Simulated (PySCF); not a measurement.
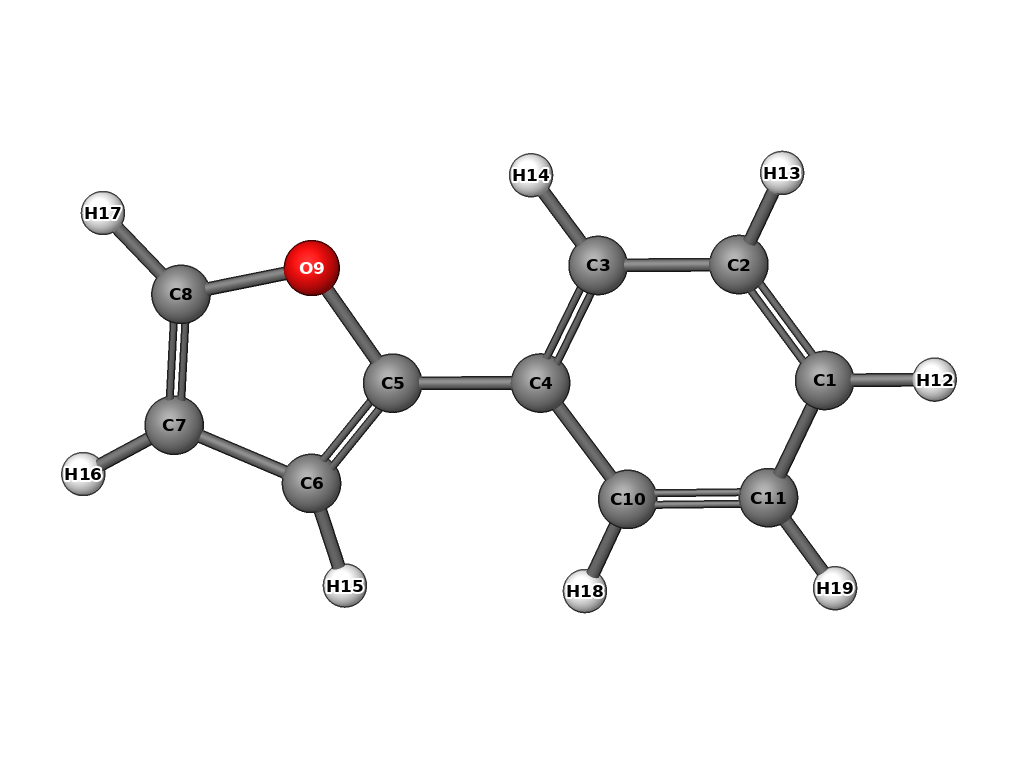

The questions are on Mulliken charges. The geometry was computed by an optimisation with GFN2-xTB. No frequency run is at hand to confirm it as a minimum. Properties computed with PBE0/pcSseg-1, gas phase (PySCF 2.14.0).

Give the Mulliken charges atom by atom.

```tsv
atom	value (e)
C1	−0.07
C2	−0.07
C3	0.03
C4	−0.31
C5	0.36
C6	−0.15
C7	−0.15
C8	0.17
O9	−0.40
C10	−0.03
C11	−0.07
H12	0.09
H13	0.09
H14	0.08
H15	0.08
H16	0.09
H17	0.09
H18	0.08
H19	0.09
```

Mulliken values depend strongly on the basis set and can even reverse the polarity of a bond.

The PBE0/pcSseg-1 NMR shielding run behind this (19 atoms in its input) needed 46 s of wall time on one thread (processor not recorded).
